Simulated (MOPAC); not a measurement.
# C2H4Br2 (SMILES CC(Br)Br): PM7-HH

Aim: the vertical ionisation energy of C2H4Br2 at PM7-HH, from 2 runs. 

The results are computed with MOPAC 23.2.5.

7 further runs of the same task are left out: 7 set aside as unsound or not needed.

**1. The system as given**

C2H4Br2 has 8 atoms, charge 0, and is taken as a singlet. As SMILES, `CC(Br)Br`. The shape was relaxed beforehand at PM7-HH.

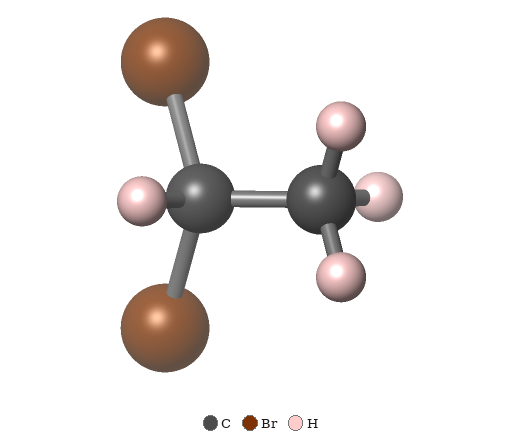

Viewed from a chosen angle; carbon dark grey, bromine brown, hydrogen pink.

**2. The harmonic vibrations at PM7-HH**

File job.mop:

```
PM7-HH THERMO(298,398,100) FORCE AUX(PRECISION=6) THREADS=1
C2H4Br2 charge 0
CC(Br)Br
C 0.209290 1 0.818226 1 0.021871 1
C -0.172637 1 -0.629172 1 0.174750 1
Br 1.284633 1 -1.794142 1 -0.425704 1
Br -1.784502 1 -1.030339 1 -0.865634 1
H 0.427572 1 1.081568 1 -1.043285 1
H -0.618491 1 1.481345 1 0.379491 1
H 1.120819 1 1.048992 1 0.629083 1
H -0.395745 1 -0.924540 1 1.217664 1
```

The run is started by

```console
mopac job.mop
```

job.out:

```text
MOPAC v23.2.5
PM7-HH CALCULATION RESULTS
[...]
           Empirical Formula: C2 H4 Br2  =     8 atoms
      MOLECULAR POINT GROUP   :   Cs
[...]
 DIPOLE           X         Y         Z       TOTAL
 POINT-CHG.    -1.643    -0.772     1.365     2.271
 HYBRID        -0.016    -0.017     0.029     0.038
 SUM           -1.659    -0.789     1.394     2.307
          GRADIENT NORM =   0.04591
[...]
          ZERO POINT ENERGY      32.777 KCAL/MOL
[...]
 FREQUENCY           171.96         C 1 -- Br4         +12.2% (145.4%)      1.4%
[...]
 FREQUENCY           213.49         C 1 -- H 5         +33.6% (287.7%)      0.0%
[...]
 FREQUENCY          2629.32         C 1 -- H 5         +55.3% ( 77.8%)     99.4%
[...]
 FREQUENCY          2632.74         C 1 -- H 6         +48.3% ( 72.9%)     98.3%
[...]
 FREQUENCY          2660.18         C 2 -- H 8         +82.7% ( 92.1%)    100.0%
[...]
 FREQUENCY          2840.80         C 1 -- H 5         +33.8% ( 54.5%)     97.7%
[...]
   TEMP. (K)   PARTITION FUNCTION   H.O.F.    ENTHALPY  HEAT CAPACITY ENTROPY
                                   KCAL/MOL   CAL/MOLE    CAL/K/MOL  CAL/K/MOL
 298.00  VIB.     0.5213D+01                  1494.0539    10.5163     8.2948
         ROT.     0.3447D+06                   888.2803     2.9808    28.3185
         INT.     0.1797D+07                  2382.3342    13.4971    36.6134
         TRA.     0.2489D+28                  1480.4672     4.9680    41.5953
         TOT.                       -2.320    3862.8013    18.4652    78.2087
 298.00  VIB.     0.5213D+01                  1494.0539    10.5163     8.2948
         ROT.     0.3447D+06                   888.2803     2.9808    28.3185
[...]
           FORCE CONSTANT IN CARTESIAN COORDINATES (Millidynes/A)
    ATOM   CHEMICAL       X               Y               Z
   NUMBER   SYMBOL  FORCE CONSTANT  FORCE CONSTANT  FORCE CONSTANT
      1       C        6.941564        6.292853        6.260988
      2       C        6.414933        4.240758        4.856812
      3      Br        0.721376        2.945494        0.324447
      4      Br        0.720897        1.058022        2.212398
      5       H        1.310051        1.381059        2.893060
      6       H        1.247120        3.649405        0.647211
      7       H        1.246564        1.407276        2.889896
      8       H        1.359368        1.396717        2.744895
[...]
 * JOB ENDED NORMALLY *
[...]
```

It took 0.22 s on 1 thread of Arm Neoverse N1, shared host.

**3. The doublet cation: a single-point energy at PM7-HH**

File mol.mop:

```
disp doublet charge=1 1scf pm7-hh aux(precision=6) t=10m threads=1
PM7-HH energy

C      0.209290 1     0.818226 1     0.021871 1
C     -0.172637 1    -0.629172 1     0.174750 1
Br     1.284633 1    -1.794142 1    -0.425704 1
Br    -1.784502 1    -1.030339 1    -0.865634 1
H      0.427572 1     1.081568 1    -1.043285 1
H     -0.618491 1     1.481345 1     0.379491 1
H      1.120819 1     1.048992 1     0.629083 1
H     -0.395745 1    -0.924540 1     1.217664 1
```

The run is started by

```console
mopac mol.mop
```

mol.out:

```text
MOPAC v23.2.5
PM7-HH CALCULATION RESULTS
[...]
           Empirical Formula: C2 H4 Br2  =     8 atoms
      MOLECULAR POINT GROUP   :   Cs
[...]
     SCF FIELD WAS ACHIEVED
[...]
                              SUM =        228.57693 KCAL/MOL = FINAL HEAT OF FORMATION
          TOTAL ENERGY            =       -734.73500 EV
          ELECTRONIC ENERGY       =      -2184.35741 EV
          CORE-CORE REPULSION     =       1449.62241 EV
          COSMO AREA              =        125.03 SQUARE ANGSTROMS
          COSMO VOLUME            =        116.77 CUBIC ANGSTROMS
          IONIZATION POTENTIAL    =         15.101734 EV
          ALPHA SOMO LUMO (EV)    =        -15.129 -6.060
          BETA  SOMO LUMO (EV)    =        -15.102 -9.624
          NO. OF ALPHA ELECTRONS  =         13
          NO. OF BETA  ELECTRONS  =         12
          MOLECULAR WEIGHT        =        187.8616         POINT GROUP:  Cs
[...]
                             CARTESIAN COORDINATES
   1    C        0.209290000     0.818226000     0.021871000
   2    C       -0.172637000    -0.629172000     0.174750000
   3   Br        1.284633000    -1.794142000    -0.425704000
   4   Br       -1.784502000    -1.030339000    -0.865634000
   5    H        0.427572000     1.081568000    -1.043285000
   6    H       -0.618491000     1.481345000     0.379491000
   7    H        1.120819000     1.048992000     0.629083000
   8    H       -0.395745000    -0.924540000     1.217664000
           Empirical Formula: C2 H4 Br2  =     8 atoms
      MOLECULAR POINT GROUP   :   Cs
[...]
              NET ATOMIC CHARGES AND DIPOLE CONTRIBUTIONS
  ATOM NO.   TYPE          CHARGE      No. of ELECS.   s-Pop       p-Pop       d-Pop
    1          C          -0.472446        4.4724     1.06468     3.40777
    2          C          -0.147690        4.1477     1.16507     2.98262
    3         Br           0.153276        6.8467     1.96261     4.87976     0.00436
    4         Br           0.656872        6.3431     1.94586     4.39200     0.00527
    5          H           0.194405        0.8056     0.80559
    6          H           0.188962        0.8110     0.81104
    7          H           0.217277        0.7827     0.78272
    8          H           0.209344        0.7907     0.79066
 DIPOLE           X         Y         Z       TOTAL
 POINT-CHG.    -3.431     2.180     0.580     4.107
 HYBRID        -0.171    -0.011     0.074     0.187
 SUM           -3.602     2.169     0.654     4.255
[...]
                    (S**2)  =    0.754803
[...]
 * JOB ENDED NORMALLY *
[...]
```

Wall time 0.16 s (1 thread of Arm Neoverse N1, shared host).

**4. Results**

At PM7-HH:

| quantity | value |
| --- | --- |
| run 2, PM7-HH: heat of formation | -2.3 kcal/mol |
| run 2, PM7-HH: lowest harmonic wavenumber | 172 cm⁻¹ |
| run 2, PM7-HH: highest harmonic wavenumber | 2841 cm⁻¹ |
| run 2, PM7-HH: zero-point energy | 137.1 kJ/mol |
| doublet cation: total energy | -27.00101 Eh |
| doublet cation: HOMO energy (over α and β) | -15.10 eV |
| doublet cation: LUMO energy (over α and β) | -9.62 eV |
| doublet cation: dispersion energy | -1.17 kJ/mol |
| doublet cation: heat of formation | 228.6 kcal/mol |
| doublet cation: ⟨S²⟩ | 0.755 |
| vertical ionisation energy (to the doublet cation) | 10.013 eV |

Removing an electron at fixed nuclei costs 10.01 eV (231 kcal/mol). All 18 modes (run 2, PM7-HH) are real, so the shape is a minimum at this level.
